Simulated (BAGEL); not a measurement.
**One shape, several levels: doublet CuH2N+**

We compute a comparison of 3 runs (ROHF/6-31G*, ROHF/aug-cc-pVDZ, UHF/aug-cc-pVDZ) of doublet CuH2N+. 

Program for the calculation: BAGEL 1.2.2.

**1. The molecule**

CuH2N+: 4 atoms, total charge +1, spin state doublet. SMILES of the parent species: `[NH2][Cu]`. Geometry: relaxed at PBE0-D4/def2-TZVP. That shape belongs to the parent species and isn't relaxed for this state.

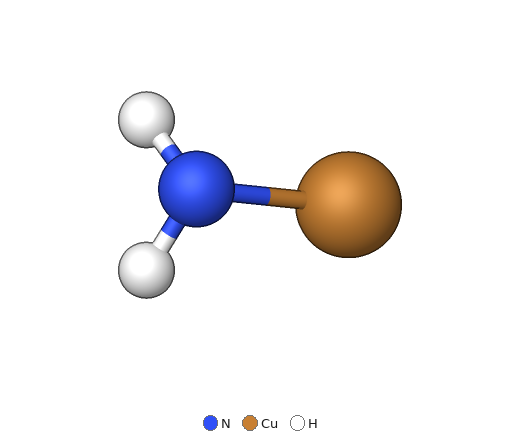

The structure, seen from a chosen angle (nitrogen blue, copper orange, hydrogen white).

**2. A single-point energy at ROHF/6-31G(d) (density fitting with qzvpp-jkfit, spherical functions) (run 1)**

Input file job.json:

```json
{ "bagel": [

{
  "title": "molecule",
  "basis": "6-31gs.json",
  "df_basis": "qzvpp-jkfit",
  "angstrom": true,
  "geometry": [
    { "atom": "N", "xyz": [      -0.277300,       0.250900,       0.117500 ] },
    { "atom": "Cu", "xyz": [       1.383600,      -0.301600,       0.652600 ] },
    { "atom": "H", "xyz": [      -0.862400,      -0.581500,       0.055500 ] },
    { "atom": "H", "xyz": [      -0.188400,       0.571900,      -0.845900 ] }
  ]
},

{
  "title": "rohf",
  "charge": 1,
  "nopen": 1
},

{
  "title": "print",
  "file": "orbitals.molden",
  "orbitals": true
}

]}
```

The basis set 6-31G* is read from a file made from the Basis Set Exchange's data (not shown).

On the command line:

```
$ BAGEL_NUM_THREADS=1 BAGEL job.json > job.out
```

The program printed:

```text
* using 1 threads per process

  ===============================================================
  ===============================================================

  *** Geometry ***

  { "atom" : "N", "xyz" : [     -0.524021,      0.474132,      0.222043 ] },
  { "atom" : "Cu", "xyz" : [      2.614625,     -0.569941,      1.233235 ] },
  { "atom" : "H", "xyz" : [     -1.629700,     -1.098876,      0.104880 ] },
  { "atom" : "H", "xyz" : [     -0.356024,      1.080734,     -1.598519 ] },

  Number of auxiliary basis functions:      377

  Since a DF basis is specified, we compute 2- and 3-index integrals:
    o Being stored without compression. Storage requirement is 0.008 GB

  Number of basis functions:       52
  Number of electrons      :       38

    * METHOD: MOLECULE                             0.24

  *** Open-shell HF ***

  === Nuclear Repulsion ===
    79.3977253236

      * DIIS with orbital gradients will be used.

  === ROHF iteration (6-31gs.json) ===
      0      -1693.61422573          0.08834203           0.06
      1      -1693.51655734          0.10684471           0.06
      2      -1693.56039007          0.09845459           0.06
[... 25 lines of this table left out ...]
     28      -1693.95646433          0.00000001           0.06
    * SCF iteration converged.

    * S^2 (ROHF) is 0.7500

    * Permanent dipole moment:
           (   -0.050046,     0.440475,     0.526162) a.u.

    * METHOD: ROHF                                 2.24

    * METHOD: PRINT                                0.01

  ===============================================================
```

Run time: 2.8 s. Hardware: 1 thread of Intel Xeon Platinum 8259CL at 2.50GHz (Skylake/Cascade Lake), shared host; peak memory 0.08 GiB.

**3. The energy at ROHF/aug-cc-pVDZ (density fitting with qzvpp-jkfit) (run 2)**

Input file input.json:

```json
{ "bagel": [

{
  "title": "molecule",
  "basis": "aug-cc-pvdz.json",
  "df_basis": "qzvpp-jkfit",
  "angstrom": true,
  "geometry": [
    { "atom": "N", "xyz": [      -0.277300,       0.250900,       0.117500 ] },
    { "atom": "Cu", "xyz": [       1.383600,      -0.301600,       0.652600 ] },
    { "atom": "H", "xyz": [      -0.862400,      -0.581500,       0.055500 ] },
    { "atom": "H", "xyz": [      -0.188400,       0.571900,      -0.845900 ] }
  ]
},

{ "title": "rohf", "charge": 1, "nopen": 1 },

{ "title": "print", "file": "orbitals.molden", "orbitals": true }

]}
```

The basis set aug-cc-pVDZ is read from a file made from the Basis Set Exchange's data (not shown).

On the command line:

```
$ BAGEL_NUM_THREADS=1 BAGEL input.json > input.out
```

The program printed:

```text
* using 1 threads per process

  ===============================================================
  ===============================================================

  *** Geometry ***

  { "atom" : "N", "xyz" : [     -0.524021,      0.474132,      0.222043 ] },
  { "atom" : "Cu", "xyz" : [      2.614625,     -0.569941,      1.233235 ] },
  { "atom" : "H", "xyz" : [     -1.629700,     -1.098876,      0.104880 ] },
  { "atom" : "H", "xyz" : [     -0.356024,      1.080734,     -1.598519 ] },

  Number of auxiliary basis functions:      377

  Since a DF basis is specified, we compute 2- and 3-index integrals:
    o Being stored without compression. Storage requirement is 0.030 GB

  Number of basis functions:      100
  Number of electrons      :       38

    * METHOD: MOLECULE                             0.40

  *** Open-shell HF ***

  === Nuclear Repulsion ===
    79.3977253236

      * DIIS with orbital gradients will be used.

  === ROHF iteration (aug-cc-pvdz.json) ===
      0      -1693.83065719          0.06821329           0.18
      1      -1692.99219803          0.14404569           0.23
      2      -1692.59878682          0.12331038           0.15
[... 21 lines of this table left out ...]
     24      -1694.32095671          0.00000001           0.14
    * SCF iteration converged.

    * S^2 (ROHF) is 0.7500

    * Permanent dipole moment:
           (    0.128177,     0.314779,     0.498609) a.u.

    * METHOD: ROHF                                 4.26

    * METHOD: PRINT                                0.02

  ===============================================================
```

Run time: 5.1 s. Hardware: 1 thread of Intel Xeon Platinum 8259CL at 2.50GHz (Skylake/Cascade Lake), shared host; peak memory 0.11 GiB.

**4. A single-point energy at UHF/aug-cc-pVDZ (density fitting with qzvpp-jkfit) (run 3)**

Input file input.json:

```json
{ "bagel" : [

{
  "title" : "molecule",
  "basis" : "aug-cc-pvdz.json",
  "df_basis" : "qzvpp-jkfit",
  "angstrom" : "true",
  "geometry" : [
    { "atom" : "N", "xyz" : [   -0.277300,    0.250900,    0.117500 ] },
    { "atom" : "Cu", "xyz" : [    1.383600,   -0.301600,    0.652600 ] },
    { "atom" : "H", "xyz" : [   -0.862400,   -0.581500,    0.055500 ] },
    { "atom" : "H", "xyz" : [   -0.188400,    0.571900,   -0.845900 ] }
  ]
},
{ "title" : "uhf", "charge" : 1, "nopen" : 1 },
{ "title" : "print", "file" : "orbitals.molden", "orbitals" : "true" }

]}
```

The basis set aug-cc-pVDZ is read from a file made from the Basis Set Exchange's data (not shown).

On the command line:

```
$ BAGEL_NUM_THREADS=1 BAGEL input.json > input.out
```

The program printed:

```text
* using 1 threads per process

  ===============================================================
  ===============================================================

  *** Geometry ***

  { "atom" : "N", "xyz" : [     -0.524021,      0.474132,      0.222043 ] },
  { "atom" : "Cu", "xyz" : [      2.614625,     -0.569941,      1.233235 ] },
  { "atom" : "H", "xyz" : [     -1.629700,     -1.098876,      0.104880 ] },
  { "atom" : "H", "xyz" : [     -0.356024,      1.080734,     -1.598519 ] },

  Number of auxiliary basis functions:      377

  Since a DF basis is specified, we compute 2- and 3-index integrals:
    o Being stored without compression. Storage requirement is 0.030 GB

  Number of basis functions:      100
  Number of electrons      :       38

    * METHOD: MOLECULE                             0.34

  *** Open-shell HF ***

  === Nuclear Repulsion ===
    79.3977253236

      * DIIS with orbital gradients will be used.

  === UHF iteration (aug-cc-pvdz.json) ===
      0      -1693.83065719          0.06821329           0.19
      1      -1692.98132577          0.14433679           0.21
      2      -1692.59054151          0.12378700           0.20
[... 27 lines of this table left out ...]
     30      -1694.32569486          0.00000001           0.17
    * SCF iteration converged.

    * S^2 (UHF) is 0.7626

    * Permanent dipole moment:
           (    0.118708,     0.319466,     0.497526) a.u.

    * METHOD: UHF                                  5.52

    * METHOD: PRINT                                0.02

  ===============================================================
```

It took 6.3 s on 1 thread of Intel Xeon Platinum 8259CL at 2.50GHz (Skylake/Cascade Lake), shared host; peak memory 0.11 GiB.

**5. The series**

```csv
run,level,energy (Eh),⟨S²⟩,wall time
1,"ROHF/6-31G* (density fitting with qzvpp-jkfit, spherical functions)",-1693.956464,0.750,2.8 s
2,ROHF/aug-cc-pVDZ (density fitting with qzvpp-jkfit),-1694.320957,0.750,5.1 s
3,UHF/aug-cc-pVDZ (density fitting with qzvpp-jkfit),-1694.325695,0.763,6.3 s
```

**6. Summary of results**

| quantity | value |
| --- | --- |
| run 3: total energy | -1694.32569 Eh |
| run 3: ⟨S²⟩ | 0.763 |

What this shows: All runs together took 14 s, the longest 6.3 s.
